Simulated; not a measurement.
**C2H7CuOS: density, localisation and related maps**

```yaml
atoms:
  - { symbol: C, position_ang: [0.7232, 1.1585, 1.1886] }
  - { symbol: C, position_ang: [-0.4294, 0.8504, -1.3250] }
  - { symbol: Cu, position_ang: [0.2817, -1.8315, 0.2176] }
  - { symbol: O, position_ang: [-0.1555, -3.5066, 0.6229] }
  - { symbol: S, position_ang: [0.9166, 0.1799, -0.3201] }
  - { symbol: H, position_ang: [-0.2831, 1.0361, 1.6115] }
  - { symbol: H, position_ang: [1.4651, 0.7842, 1.9062] }
  - { symbol: H, position_ang: [0.9258, 2.2177, 0.9742] }
  - { symbol: H, position_ang: [-0.2330, 1.9079, -1.5530] }
  - { symbol: H, position_ang: [-1.3956, 0.7387, -0.8148] }
  - { symbol: H, position_ang: [-0.4448, 0.2736, -2.2591] }
  - { symbol: H, position_ang: [-1.0289, -3.5393, 1.0268] }
```

Geometry: PBE0-D4/def2-SVP.

These are results of an electronic-structure code, isolated molecule in a Gaussian basis; Kohn-Sham density functional theory, functional PBE0, not measurements.

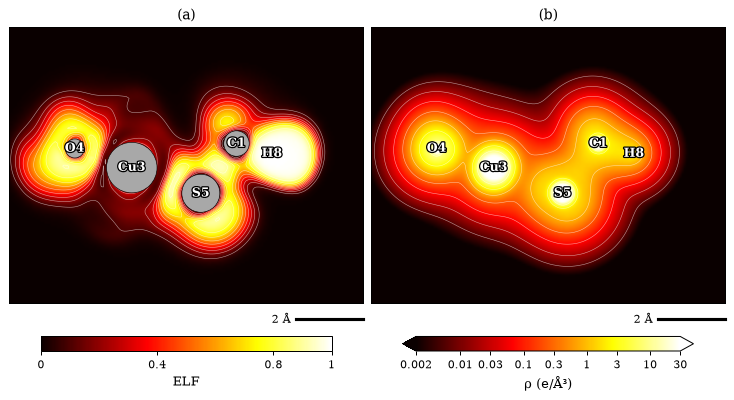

Figure 1. (a) ELF; (b) total electron density on the plane of atoms C1, S5 and Cu3. Grey discs cover the atomic cores in the ELF map.

What does the map show?

Answer. The section cuts through C, Cu, O, S and H sites.
Cu–O (1.78 Å): ρ is about 0.87 e/Å³ halfway; the ELF peaks at about 0.85 in the valence shell of O, 0.6 Å from its nucleus, and is about 0.15 at the midpoint.
C–S (1.81 Å): ρ at the midpoint is about 1.3 e/Å³; the ELF peaks at about 0.95 between the atoms (a covalent bond).
Cu–S (2.18 Å): the density is about 0.64 e/Å³ at the midpoint; the ELF peaks at about 0.90 between the atoms.
C–H (1.10 Å): ρ is about 2 e/Å³ halfway; the ELF climbs to about 1 towards the hydrogen, as it does in any bond to H: an ordinary covalent bond to hydrogen.

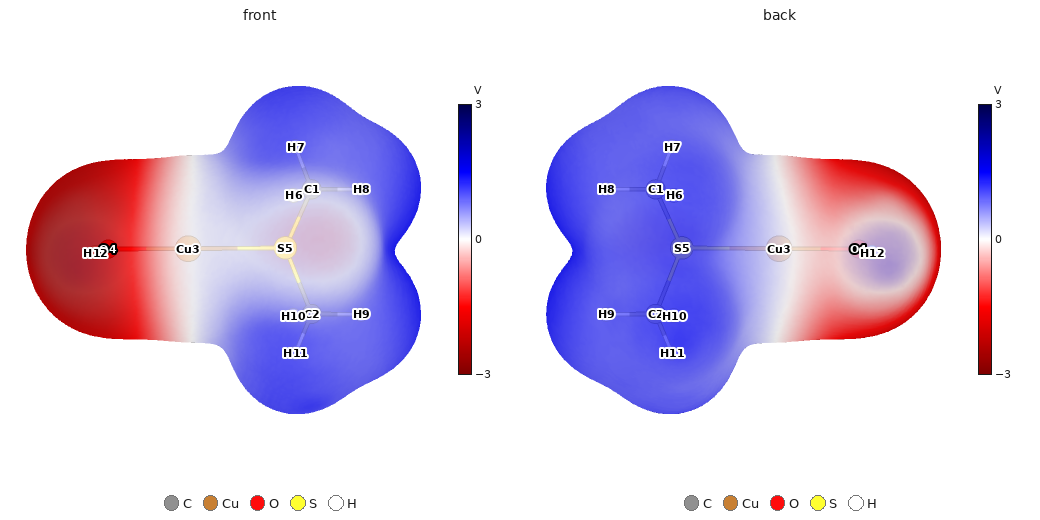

Figure 2. The electrostatic potential painted on the density surface at 0.001 e/bohr³, seen from the front and from behind; red is negative and blue positive.

Describe the electrostatic potential map.

Answer. The most negative region (about −2.6 V) lies over O4, the most positive (about +1.3 V) over H8 and H9. O4 is a likely acceptor of a hydrogen bond.

How polar is the molecule by this calculation?

Answer. Its dipole moment is 7.47 D.

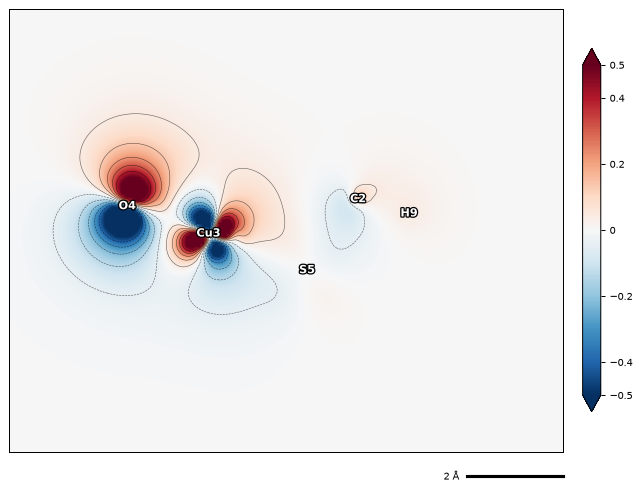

Figure 3. One frontier orbital on the plane of atoms C2, S5 and Cu3 (values in Å⁻³ᐟ²; the overall sign is arbitrary).

Which orbital is it: HOMO or LUMO?

Answer. The HOMO, at −6.02 eV. Its weight (Hirshfeld) is mainly on O4 (about 60 %) and Cu3 (about 30 %).

Run time: the run behind this (12 atoms in its input) took 6.9 s on 2 threads of Arm Neoverse V2. The command was `dft run input.yaml --threads 2 --pin off --max-ram 6090MiB --events-out events.jsonl --progress --plain --runs-dir runs`. The host was shared, and the program was a development build.
